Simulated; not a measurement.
**Pt(111) / 4.25 Å vacuum / Pt(111): current against voltage**

Wanted: I(V), the biased transmission and the potential profile of Pt(111) / 4.25 Å vacuum / Pt(111).

Calculated with an electronic-structure code; plane-wave DFT, PBE, PAW files; density and current solved under bias between two reservoirs (Landauer), atoms on ideal sites, in the first sound run; inputs show where later runs differ.

**1. The starting structure**

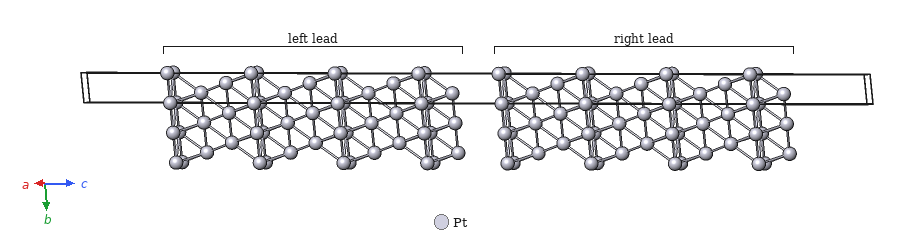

Start, viewed from the side, with the c axis across the page; platinum light grey. 1×3×1 cells are drawn. Some periodic images of atoms are drawn too.

The cell holds 22 atoms: 22 Pt. Its edges and angles: a = 2.773 Å, b = 2.773 Å, c = 63.535 Å, α = 90.0°, β = 90.0°, γ = 120.0°. It derives from Pt. Regions: left lead, 11 atoms (11 Pt); right lead, 11 atoms (11 Pt). Vacuum lies along c.

**2. The bias sweep**

The density is solved on a 8×8 mesh with one point along the slab's normal, since vacuum closes the cell; the transmission takes a finer 18×18 mesh, because tunnelling weighs small parts of the zone. The current is taken at 300 K, and the energy step of 0.036 eV resolves that Fermi function; the density is filled with the wider smearing of 0.1 eV, which the coarser mesh needs. The outer part of each lead acts as a reservoir.

Input file input.yaml:

```yaml
crystal:
  lattice:
    - [2.7731313745, 0.0, 0.0]
    - [-1.3865656872, 2.4016022183, 0.0]
    - [0.0, 0.0, 63.5350457142]
  atoms:
    - { symbol: Pt, position: [0.0, 0.0, 0.1101754145] }
    - { symbol: Pt, position: [0.3333333333, 0.6666666667, 0.1458132623] }
    - { symbol: Pt, position: [0.6666666667, 0.3333333333, 0.18145111] }
    - { symbol: Pt, position: [0.0, 0.0, 0.2170889578] }
    - { symbol: Pt, position: [0.3333333333, 0.6666666667, 0.2527268055] }
    - { symbol: Pt, position: [0.6666666667, 0.3333333333, 0.2883646533] }
    - { symbol: Pt, position: [0.0, 0.0, 0.324002501] }
    - { symbol: Pt, position: [0.3333333333, 0.6666666667, 0.3596403488] }
    - { symbol: Pt, position: [0.6666666667, 0.3333333333, 0.3952781965] }
    - { symbol: Pt, position: [0.0, 0.0, 0.4309160443] }
    - { symbol: Pt, position: [0.3333333333, 0.6666666667, 0.466553892] }
    - { symbol: Pt, position: [0.0, 0.0, 0.533446108] }
    - { symbol: Pt, position: [0.3333333333, 0.6666666667, 0.5690839557] }
    - { symbol: Pt, position: [0.6666666667, 0.3333333333, 0.6047218035] }
    - { symbol: Pt, position: [0.0, 0.0, 0.6403596512] }
    - { symbol: Pt, position: [0.3333333333, 0.6666666667, 0.675997499] }
    - { symbol: Pt, position: [0.6666666667, 0.3333333333, 0.7116353467] }
    - { symbol: Pt, position: [0.0, 0.0, 0.7472731945] }
    - { symbol: Pt, position: [0.3333333333, 0.6666666667, 0.7829110422] }
    - { symbol: Pt, position: [0.6666666667, 0.3333333333, 0.81854889] }
    - { symbol: Pt, position: [0.0, 0.0, 0.8541867377] }
    - { symbol: Pt, position: [0.3333333333, 0.6666666667, 0.8898245855] }
kpoints:
  mp_grid: { grid: [8, 8, 1] }
hamiltonian:
  xc: pbe
scf:
  occupations: { method: fermi_dirac, width: 0.1 }
  max_iter: 80
output:
  current_voltage:
    leads: [[4, 5], [15, 16]]
    bias: [0.3, 0.6, 1.0, 1.5, 2.0]
    kmesh: [18, 18]
    de: 0.036
    electrode_ends: [10, 11]
  write_potential: true
  write_density: true
  volumetric_format: npy
  elf: true
```

On the command line:

```sh
$ dft run input.yaml --threads 4 --pin off --max-ram 15360MiB --backend cpu --events-out ev --progress --plain --runs-dir out
```

Numbers of over 12 decimals in the logs are rounded to 6 here.

Output:

```text
Engine: dft, x86_64-unknown-linux-gnu
Pseudopotentials: kind: paw
Pseudopotential: Pt, paw, valence charge 18, recommended cutoff 420 eV (normal), Pt.paw
Functional definition: PBE
  parameter kappa = 0.804
  parameter beta = 0.066725
  exchange = pbe_x(kappa = kappa, mu = beta*pi^2/3)
  correlation = pbe_c(beta = beta)
Crystal: 22 atoms, lattice volume = 423.141 Å³
Basis set: ecut = 420 eV, 8313 PW (Γ)
Bands: 238, of which v1, the nominal top of the filled ones, is band 198 counted from 1 (197 counted from 0)
Symmetry: 12 space group operations
Space group: P-3m1 (ITA 164), of the structure as read, at distance tolerance 7.5e-5 Å
k-points: 10 of 64
Non-local potential: Pt, projectors of the file, l = 0: 3, l = 1: 2, l = 2: 2, l = 3: 1
PAW form: soft (Blöchl's): semilocal exchange-correlation on the pseudo side does not see the compensation charge
PAW one-centre angular grid: Pt, 590 points (default); XC on 64 Gauss nodes
Initial density: superposition of atomic densities (neutral atoms: chi_scale 0, normalization atom), corrected by the library's trained network
Initial wavefunctions: pseudopotential atomic-orbital guess
Functional: x = pbe(κ = 0.804, μ = 0.219515), c = pbe(β = 0.066725)
SCF iter   1: F=—  HF=-275504.302985 eV  |F-HF|=—  |Δ(HF+E_count)|=         —  Δρ=1.88e-2  dr2=6.67e1  ethr=1.77e-3  ⟨swp⟩=7.0  Hψ=9141  notcnv=0  defer=88
preconditioner: auto → LDOS  [metal: Δε(μ)=0.009 eV  Ē_g=8.291 eV  σ=0.100 eV  W_gap=0.02  n_scr=132 (ndim 8)  ℏωp=26.8 eV  f_vac=0.192  D(μ)=39.24/eV (n_scr^D=460)  β→1.0]
SCF iter   2: F=—  HF=-275504.111022 eV  |F-HF|=—  |Δ(HF+E_count)|=   1.92e-1  Δρ=2.59e-3  dr2=1.74e-1  ethr=1.77e-3  ⟨swp⟩=1.5  Hψ=2763  notcnv=0  defer=118
SCF iter   3: F=—  HF=-275504.118316 eV  |F-HF|=—  |Δ(HF+E_count)|=   7.29e-3  Δρ=1.51e-3  dr2=2.86e-2  ethr=4.41e-5  ⟨swp⟩=2.1  Hψ=3287  notcnv=0  defer=126
SCF iter   4: F=—  HF=-275504.117032 eV  |F-HF|=—  |Δ(HF+E_count)|=   1.28e-3  Δρ=9.00e-4  dr2=1.67e-2  ethr=7.23e-6  ⟨swp⟩=2.6  Hψ=3594  notcnv=0  defer=126
SCF iter   5: F=—  HF=-275504.115165 eV  |F-HF|=—  |Δ(HF+E_count)|=   1.87e-3  Δρ=3.14e-4  dr2=1.85e-3  ethr=4.22e-6  ⟨swp⟩=2.0  Hψ=3217  notcnv=0  defer=126
SCF iter   6: F=—  HF=-275504.115022 eV  |F-HF|=—  |Δ(HF+E_count)|=   1.42e-4  Δρ=1.12e-4  dr2=2.54e-4  ethr=4.66e-7  ⟨swp⟩=2.0  Hψ=3171  notcnv=0  defer=126
SCF iter   7: F=—  HF=-275504.115003 eV  |F-HF|=—  |Δ(HF+E_count)|=   1.98e-5  Δρ=5.41e-5  dr2=4.78e-5  ethr=6.41e-8  ⟨swp⟩=1.8  Hψ=2668  notcnv=0  defer=126
SCF iter   8: F=—  HF=-275504.116327 eV  |F-HF|=—  |Δ(HF+E_count)|=   1.32e-3  Δρ=2.24e-5  dr2=7.24e-6  ethr=1.21e-8  ⟨swp⟩=1.8  Hψ=2820  notcnv=0  defer=126
SCF iter   9: F=—  HF=-275504.116326 eV  |F-HF|=—  |Δ(HF+E_count)|=   2.28e-7  Δρ=9.20e-6  dr2=1.53e-6  ethr=1.83e-9  ⟨swp⟩=2.1  Hψ=2965  notcnv=0  defer=126
SCF iter  10: F=—  HF=-275504.116326 eV  |F-HF|=—  |Δ(HF+E_count)|=   3.40e-8  Δρ=2.58e-6  dr2=1.62e-7  ethr=3.86e-10  ⟨swp⟩=2.0  Hψ=3011  notcnv=0  defer=126
SCF iter  11: F=-275504.116326 eV  HF=-275504.116326 eV  |F-HF|=3.38e-8  |Δ(HF+E_count)|=   7.51e-9  Δρ=9.02e-7  dr2=3.49e-8  ethr=2.53e-11  ⟨swp⟩=11.0  Hψ=7638  notcnv=0
SCF 1 converged in 11 iterations: F = -275504.116326 eV  dr2 = 3.49e-8
  greatest PAW one-centre occupation: 1.000 electrons in one spin orbital (limit 2), on the Pt atom at site 13 (counted from 0), in its partial waves of l = 0
bias +0 V, iteration  1: dr2 1.40e-1 eV, mean Fermi level 17.0848 eV
bias +0 V, iteration  2: dr2 4.07e-3 eV, mean Fermi level 17.0832 eV
bias +0 V, iteration  3: dr2 2.28e-3 eV, mean Fermi level 17.0864 eV
bias +0 V, iteration  4: dr2 2.92e-4 eV, mean Fermi level 17.0857 eV
bias +0 V, iteration  5: dr2 7.58e-5 eV, mean Fermi level 17.0864 eV
bias +0 V, iteration  6: dr2 9.24e-6 eV, mean Fermi level 17.0861 eV
bias +0 V, iteration  7: dr2 2.81e-6 eV, mean Fermi level 17.0863 eV
bias +0 V, iteration  8: dr2 3.60e-7 eV, mean Fermi level 17.0861 eV
bias +0 V, iteration  9: dr2 6.31e-8 eV, mean Fermi level 17.0862 eV
bias +0.3 V, iteration  1: dr2 7.99e2 eV, mean Fermi level 17.0935 eV
bias +0.3 V, iteration  2: dr2 1.61e2 eV, mean Fermi level 17.0884 eV
bias +0.3 V, iteration  3: dr2 2.49e-1 eV, mean Fermi level 17.0857 eV
bias +0.3 V, iteration  4: dr2 2.98e-2 eV, mean Fermi level 17.0869 eV
bias +0.3 V, iteration  5: dr2 2.44e-3 eV, mean Fermi level 17.0870 eV
bias +0.3 V, iteration  6: dr2 1.48e-4 eV, mean Fermi level 17.0868 eV
bias +0.3 V, iteration  7: dr2 9.95e-6 eV, mean Fermi level 17.0868 eV
bias +0.3 V, iteration  8: dr2 1.13e-6 eV, mean Fermi level 17.0867 eV
bias +0.3 V, iteration  9: dr2 9.48e-7 eV, mean Fermi level 17.0867 eV
bias +0.3 V, iteration 10: dr2 9.48e-8 eV, mean Fermi level 17.0867 eV
bias +0.6 V, iteration  1: dr2 1.44e-2 eV, mean Fermi level 17.0877 eV
bias +0.6 V, iteration  2: dr2 1.41e-3 eV, mean Fermi level 17.0871 eV
bias +0.6 V, iteration  3: dr2 1.14e-5 eV, mean Fermi level 17.0872 eV
bias +0.6 V, iteration  4: dr2 2.42e-6 eV, mean Fermi level 17.0871 eV
bias +0.6 V, iteration  5: dr2 4.08e-6 eV, mean Fermi level 17.0871 eV
bias +0.6 V, iteration  6: dr2 2.92e-7 eV, mean Fermi level 17.0871 eV
bias +0.6 V, iteration  7: dr2 7.17e-8 eV, mean Fermi level 17.0871 eV
bias +1 V, iteration  1: dr2 3.49e-2 eV, mean Fermi level 17.0887 eV
bias +1 V, iteration  2: dr2 8.08e-2 eV, mean Fermi level 17.0874 eV
bias +1 V, iteration  3: dr2 4.72e-3 eV, mean Fermi level 17.0880 eV
bias +1 V, iteration  4: dr2 1.51e-4 eV, mean Fermi level 17.0877 eV
bias +1 V, iteration  5: dr2 3.99e-5 eV, mean Fermi level 17.0878 eV
bias +1 V, iteration  6: dr2 5.03e-5 eV, mean Fermi level 17.0878 eV
bias +1 V, iteration  7: dr2 7.41e-5 eV, mean Fermi level 17.0878 eV
bias +1 V, iteration  8: dr2 1.32e-6 eV, mean Fermi level 17.0878 eV
bias +1 V, iteration  9: dr2 3.62e-6 eV, mean Fermi level 17.0877 eV
bias +1 V, iteration 10: dr2 4.56e-7 eV, mean Fermi level 17.0878 eV
bias +1 V, iteration 11: dr2 1.79e-7 eV, mean Fermi level 17.0878 eV
bias +1 V, iteration 12: dr2 2.62e-8 eV, mean Fermi level 17.0878 eV
bias +1.5 V, iteration  1: dr2 2.77e-1 eV, mean Fermi level 17.0917 eV
bias +1.5 V, iteration  2: dr2 6.05e0 eV, mean Fermi level 17.0904 eV
[...]
bias +2 V, iteration  8: dr2 9.36e-4 eV, mean Fermi level 17.0945 eV
bias +2 V, iteration  9: dr2 2.10e-4 eV, mean Fermi level 17.0944 eV
bias +2 V, iteration 10: dr2 2.90e-4 eV, mean Fermi level 17.0944 eV
bias +2 V, iteration 11: dr2 4.15e-5 eV, mean Fermi level 17.0944 eV
bias +2 V, iteration 12: dr2 1.24e-5 eV, mean Fermi level 17.0945 eV
bias +2 V, iteration 13: dr2 2.26e-6 eV, mean Fermi level 17.0945 eV
bias +2 V, iteration 14: dr2 3.55e-6 eV, mean Fermi level 17.0945 eV
bias +2 V, iteration 15: dr2 1.72e-6 eV, mean Fermi level 17.0945 eV
bias +2 V, iteration 16: dr2 8.35e-7 eV, mean Fermi level 17.0945 eV
bias +2 V, iteration 17: dr2 4.06e-7 eV, mean Fermi level 17.0945 eV
bias +2 V, iteration 18: dr2 1.31e-7 eV, mean Fermi level 17.0945 eV
bias +2 V, iteration 19: dr2 4.69e-8 eV, mean Fermi level 17.0945 eV
transmission: 146 of 1443 steps passed
transmission: 290 of 1443 steps passed
[...]
transmission: 1443 of 1443 steps passed
WARN: The output density's exchange-correlation potential varies sharply where the density is thin. Do not read a vacuum level from v_tot or v_xc, or from such a field of the output density. On a cell that repeats whose density bears no net charge and no dipole along the vacuum's axis use v_es (v_loc + v_h of the components); under efield.dipole_correction with no amplitude use v_es + v_field, which holds any externa [...]
SCF converged after 11 iterations
Free energy (F): -275504.116326 eV
Harris-Foulkes:  -275504.116326 eV  (|F-HF|=3.38e-8)
Internal energy: -275502.808072 eV  (E = F + TS)
E sigma→0 (E₀):  -275503.462199 eV
Entropy (-TS):   -1.308255 eV (-59.466 meV/atom)
Fermi energy:    17.080815 eV
--- Per-component energies (eV) ---
  E_band       = -5276.280362
  E_kinetic    = 14033.133752
  E_local      = -699102.273847  (includes V_loc(G=0)·N_el)
  E_nonlocal   = 4396.829602
  E_hartree    = 344203.814559
  E_xc         = -5760.770227
  E_vxc        = -6664.537080  (∫ρ·V_xc dr)
  E_paw        = -207988.298024  (= ΣΔE_a)
  E_vpaw       = -6347.120245  (= ΣTr[D̂ρ^β])
  E_aug_tail   = 0.004420  (compensation charges beyond the density's cutoff)
  E_ewald      = 274714.751693
  E_smearing   = -1.308255  (= −TS)
  E_closure    = 0.000000  (closes the sum)
  Σ components = -275504.116326   (vs F -275504.116326, Δ=0.00e0)
--- Band table (eV; the first three rows and the last of 10) ---
  k-point 0: bands = [... 194 lower, 15.8592, 15.8592, 15.8784, 16.0459, 16.1686, 16.1686, 16.1696, 16.1696, ... 36 higher]
  k-point 1: bands = [... 194 lower, 15.7366, 15.8541, 15.9218, 15.9229, 16.0297, 16.1753, 16.2041, 16.2055, ... 36 higher]
  k-point 2: bands = [... 194 lower, 16.0737, 16.1281, 16.1293, 16.1822, 16.2905, 16.2921, 16.5737, 16.5758, ... 36 higher]
  k-point 9: bands = [... 194 lower, 17.1170, 17.1172, 17.1342, 17.1364, 21.0069, 21.0074, 21.0095, 21.0108, ... 36 higher]
--- Current–voltage curve ---
  leads      : [4, 5] from 7.00 to 29.64 and [15, 16] from 33.89 to 56.54 Å, reservoirs outside 21.41 and 42.13
  electrodes : end at 29.64 and 33.89 Å
  density    : 255 bands, filled at a thermal energy of 1.000e-1 eV; current at 300 K
  bias (V)   current (A)   every other point   every other energy   edges, levels   drop (V)   electrons moved   misfit (meV)   iterations
        +0      0.0000e0            0.0000e0             0.0000e0        0.0000e0     +0.000            0.00e0           27.2   9
      +0.3     3.5524e-6           3.3414e-6            3.5556e-6       3.4895e-9     +0.288           5.18e-3           27.9   10
      +0.6     7.1248e-6           6.8696e-6            7.1215e-6       2.8013e-8     +0.576           1.04e-2           28.4   7
        +1     1.1802e-5           1.1114e-5            1.1813e-5       3.5225e-9     +0.962           1.72e-2           28.8   12
      +1.5     1.7766e-5           1.7567e-5            1.7790e-5       1.0045e-8     +1.438           2.47e-2           28.5   22
        +2     2.3793e-5           2.4029e-5            2.3789e-5       9.3569e-9     +1.904           3.14e-2           28.7   19
  At 0 V the conductance is 1.2463e-5 S, 1.8714e14 S/m².
```

The job ended after 10 min (4 threads of AMD EPYC 9R14 (Zen 4), shared host; peak memory 3.6 GiB; 37 min of CPU time).

This step gave:

| Item | Value |
| --- | --- |
| free energy | -275504.1163 eV |
| energy at zero smearing | -275503.4622 eV |
| Fermi energy | 17.08 eV |
| conductance at 0 V | 1.87e14 S/m² |
| conductance at 0 V per cell | 0.1609 G₀ |
| current at 0.3 V | 3.55e-6 A |
| voltage drop at 0.3 V | 0.2881 V |
| current at 0.6 V | 7.12e-6 A |
| voltage drop at 0.6 V | 0.5763 V |
| current at 1 V | 1.18e-5 A |
| voltage drop at 1 V | 0.9622 V |
| current at 1.5 V | 1.78e-5 A |
| voltage drop at 1.5 V | 1.438 V |
| current at 2 V | 2.38e-5 A |
| voltage drop at 2 V | 1.904 V |
| cell area | 6.660 Å² |

Cell area 6.660 Å². Current through one cell, I against bias:

```
bias (V)  current through one cell, I (μA)
   0.000                                 0
   0.300                              3.55
   0.600                              7.12
   1.000                              11.8
   1.500                              17.8
   2.000                              23.8
```

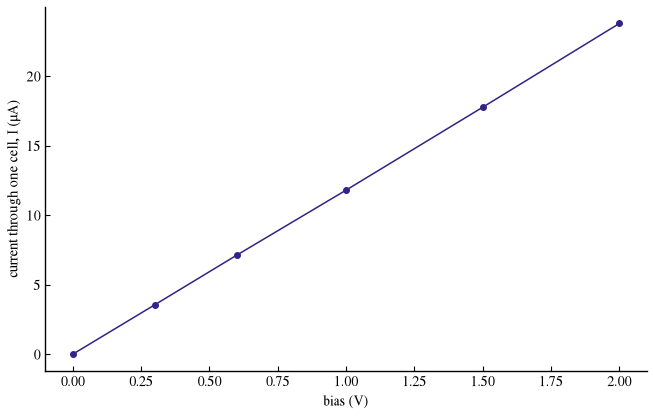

Current through one cell, I, plotted against bias.

Curves for up to five of the biases; the window between the two Fermi levels is ±V/2. The transmission per spin, zone mean by energy, zero at the mean Fermi level; read off at these points:

```
energy (eV)    0 V  0.3 V  0.6 V  1.5 V    2 V
     -1.250      -      -      -      -  0.166
     -1.000      -      -      -  0.165  0.191
     -0.750      -      -      -  0.182  0.133
     -0.648      -      -      -  0.197  0.139
     -0.540      -      -  0.244  0.166  0.168
     -0.500      -      -  0.230  0.155  0.169
     -0.360      -  0.239  0.176  0.165  0.156
     -0.250  0.218  0.207  0.182  0.170  0.146
     -0.108  0.194  0.173  0.156  0.181  0.164
      0.000  0.152  0.156  0.144  0.129  0.162
      0.108  0.153  0.129  0.143  0.133  0.169
      0.250  0.118  0.130  0.129  0.144  0.128
      0.500      -      -  0.124  0.142  0.157
      0.750      -      -      -  0.136  0.154
      1.000      -      -      -  0.124  0.136
      1.250      -      -      -      -  0.115
```

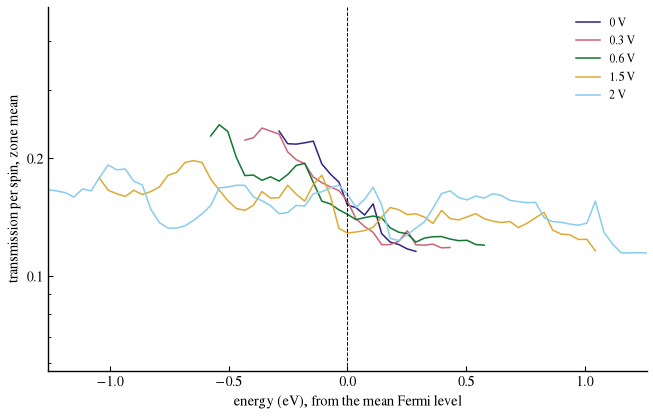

Transmission per spin, zone mean against energy.

Open channels of the leads at 0 V, zone mean against energy, zero at the Fermi level:

```
energy (eV)  channels left  channels right
     -0.288           1.84            1.84
     -0.252           1.97            1.97
     -0.216           2.06            2.06
     -0.180           2.08            2.08
     -0.144           2.04            2.04
     -0.108           1.93            1.93
     -0.072           1.90            1.90
     -0.036           1.91            1.91
      0.000           1.84            1.84
      0.036           1.79            1.79
      0.072           1.72            1.72
      0.108           1.60            1.60
      0.144           1.44            1.44
      0.180           1.23            1.23
      0.216           1.16            1.16
      0.252           1.21            1.21
      0.288           1.05            1.05
```

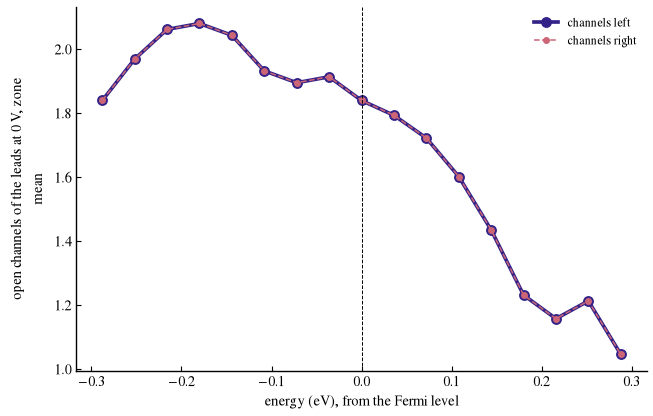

Open channels of the leads at 0 V, zone mean, plotted against energy.

Hartree potential energy less that at 0 V, planar mean against z:

```
z (Å)  0.3 V (eV)  0.6 V (eV)  1 V (eV)  1.5 V (eV)  2 V (eV)
    0    -0.00239    -0.00182  -0.00187     0.00192   0.00417
    5       0.134       0.270     0.450       0.676     0.904
   10       0.150       0.300     0.500       0.751      1.00
   15       0.146       0.292     0.487       0.730     0.976
   20       0.144       0.287     0.478       0.714     0.947
   25       0.147       0.296     0.493       0.735     0.971
   30       0.143       0.286     0.473       0.675     0.863
   35      -0.137      -0.276    -0.463      -0.693    -0.919
   40      -0.143      -0.287    -0.479      -0.715    -0.945
   45      -0.147      -0.296    -0.493      -0.737    -0.976
   50      -0.149      -0.298    -0.496      -0.743    -0.987
   55      -0.149      -0.299    -0.497      -0.745    -0.990
   60      -0.100      -0.197    -0.327      -0.482    -0.642
```

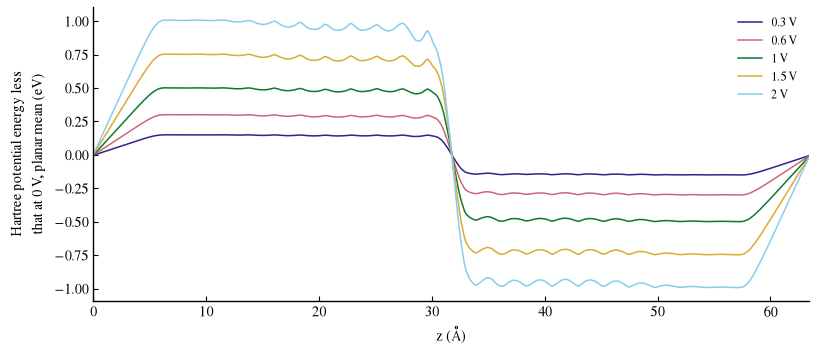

Hartree potential energy less that at 0 V, planar mean, plotted against z.

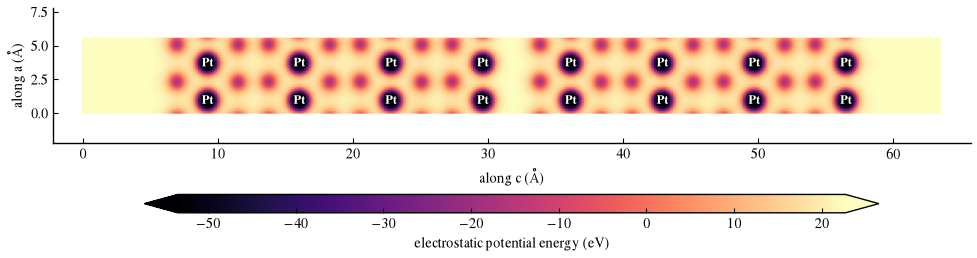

Electrostatic potential energy in the ca plane at fractional y = 0.667, with atoms of Pt within 0.2 Å of it. With pseudopotentials it is smooth inside the atoms' cores, unlike the true potential.

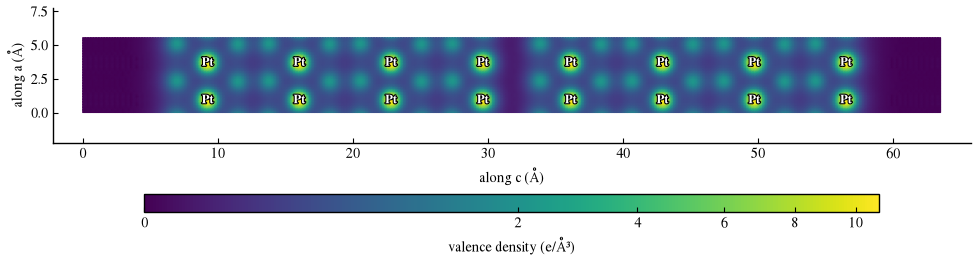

Valence density in the ca plane at fractional y = 0.667, with atoms of Pt within 0.2 Å of it. It is the smooth field of the valence electrons, not physical close to the nuclei. The colour scale is stretched toward low values.

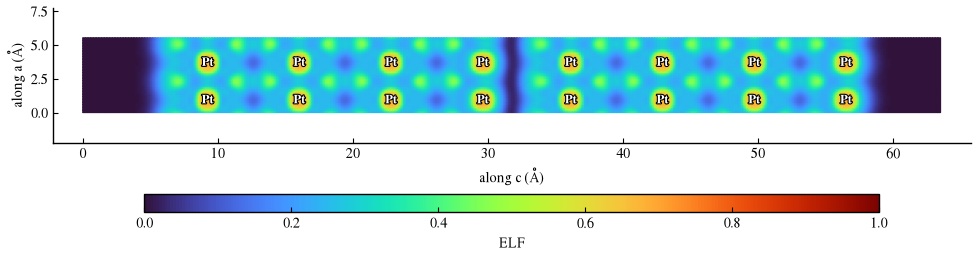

ELF in the ca plane at fractional y = 0.667, with atoms of Pt within 0.2 Å of it. It is the smooth field of the valence electrons, not physical close to the nuclei.

The biased cycles converged, and the potential of a lead differs from one period to the next by at most 29 meV, within some hundredths of an eV as wanted.

By hand: at 2 V the transmission averages 0.153 per spin between −V/2 and V/2, so I ≈ G0 T V = 7.748×10⁻⁵ S × 0.153 × 2 V = 2.4e-5 A, against 2.4e-5 A from the program's sum.

**3. Slope of the curve**

This step: plane-wave DFT, PBE, PAW files; density and current solved under bias between two reservoirs (Landauer), differences of the sweep.

Table of dI/dV by differences by bias:

```
bias (V)  dI/dV by differences (G0 a cell)
   0.150                             0.153
   0.450                             0.154
   0.800                             0.151
   1.250                             0.154
   1.750                             0.156
```

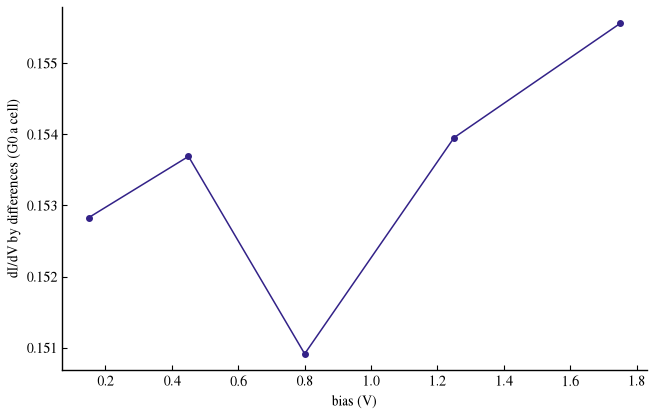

dI/dV by differences, plotted against bias.

[end of part 1 of 2]

[Logs are printed without paths, hosts, clocks, repeated set-up lines and the standing remarks that a program may print on its own settings, such as how far it seeks lower states.]

[Hosts, paths, dates, database ids (printed as entryN), source tags and the programs' standing remarks are cut or masked in the printed files.]
